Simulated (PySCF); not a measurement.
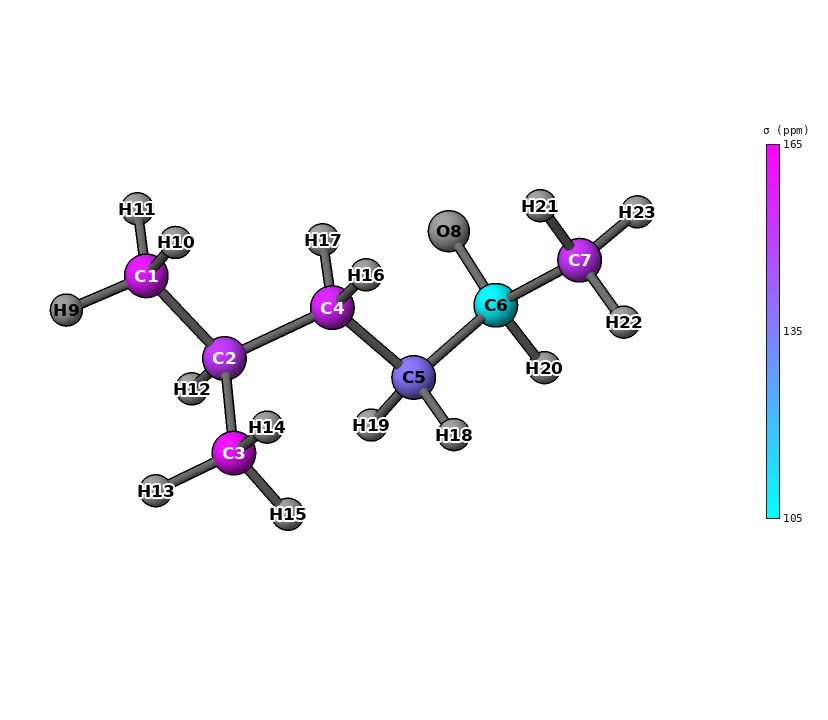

Atoms are coloured by their isotropic NMR shieldings (C only, the others grey). Charge −1, singlet. Computed geometry: PBE0-D3(BJ)/def2-SVP optimisation. No frequency run is at hand to confirm it as a minimum. Method: GIAO PBE0/pcSseg-1 NMR shielding, non-relativistic, IEF-PCM chloroform (PySCF 2.14.0).

Give the isotropic NMR shieldings of the C atoms atom by atom.

```tsv
atom	σ (ppm)
C1	158.3
C2	150.8
C3	160.7
C4	156.0
C5	137.3
C6	107.7
C7	152.4
```

Run time: the PBE0/pcSseg-1 NMR shielding run behind this (23 atoms in its input) took 68 s on one thread (processor not recorded).
